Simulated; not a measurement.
# Infrared lines of LiBr

A single layer of LiBr with a square cell, 2.9 Å from its lowest to its highest nuclei, a = 3.713 Å in the plane. The modes were computed with PBEsol by linear response (a plane-wave cutoff of 420 eV and 8 × 8 × 1 k-points). Each line is drawn with a width of 8 cm⁻¹, chosen for the plot; the lines are those of transverse modes.

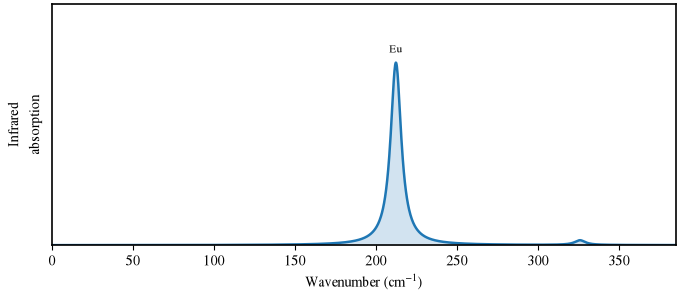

The primitive cell has four atoms, so there are 9 optical modes at the zone centre; they fall on six frequencies. The strongest infrared line is the Eu one at 212.4 cm⁻¹.

The run (DFPT phonons, PBEsol, LiBr, 4 atoms, k-mesh 8×8×1, cutoff 420 eV) took 54 s on 4 threads of Arm Neoverse V1, shared host.
